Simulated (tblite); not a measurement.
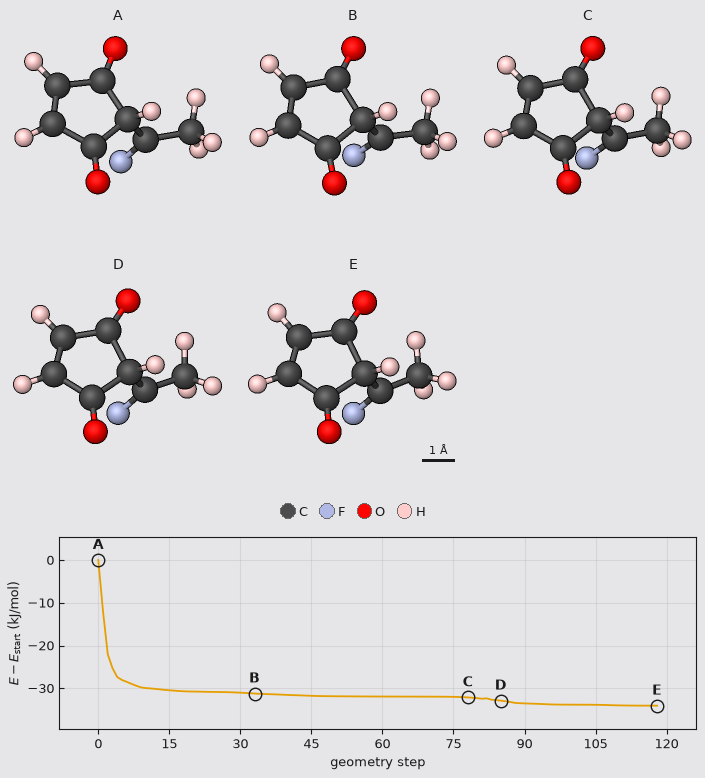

Frames of a relaxation of C₇H₆FO₂ (multiplicity 2), marked on the history of the run. The picture is a ball-and-stick view, seen at a tilt.

Theory: GFN2-xTB geometry optimisation, gas phase (tblite). 

Describe the path.

The atom that moves furthest after the best rigid fit is an H atom (0.52 Å). Largest moves by element: H 0.52 Å, O 0.49 Å, C 0.32 Å, F 0.32 Å. Some distances before and after: C–C 1.491 → 1.576 Å, C–C 1.479 → 1.438 Å, C–C 1.499 → 1.465 Å, C–C 1.511 → 1.541 Å. Bond angles that change, for instance: C–C–C 111.1° → 98.3°, O–C–C 121.8° → 131.3°, C–C–O 122.3° → 129.3°. Over 118 geometry steps the energy falls by 34.1 kJ/mol. From step 0 to 33: the F atom moves most (0.21 Å), energy −31.2 kJ/mol. From step 33 to 78: O and H atoms move most (0.19 Å), energy −0.91 kJ/mol. From step 78 to 85: an H atom moves most (0.28 Å), energy −0.76 kJ/mol. From step 85 to 118: an H atom moves most (0.16 Å), energy −1.17 kJ/mol.

| step | E − E(0), kJ/mol |
| --- | --- |
| 0 | 0.00 |
| 1 | -12.02 |
| 2 | -22.04 |
| 3 | -25.29 |
| 4 | -27.38 |
| 5 | -28.07 |
| 6 | -28.50 |
| 7 | -28.97 |
| 8 | -29.41 |
| 9 | -29.79 |
| 10 | -29.96 |
| 16 | -30.55 |
| 21 | -30.79 |
| 27 | -30.91 |
| 33 | -31.24 |
| 38 | -31.46 |
| 44 | -31.72 |
| 50 | -31.88 |
| 55 | -31.91 |
| 61 | -31.94 |
| 67 | -31.96 |
| 73 | -31.98 |
| 78 | -32.14 |
| 84 | -32.78 |
| 90 | -33.55 |
| 95 | -33.76 |
| 101 | -33.85 |
| 107 | -33.92 |
| 112 | -34.04 |
| 118 | -34.08 |

Run time: the GFN2-xTB geometry optimisation behind this (16 atoms in its input) took 0.65 s (wall time) on one thread of Arm Neoverse V2, with a peak memory of 0.18 GiB. The host was shared with other jobs.
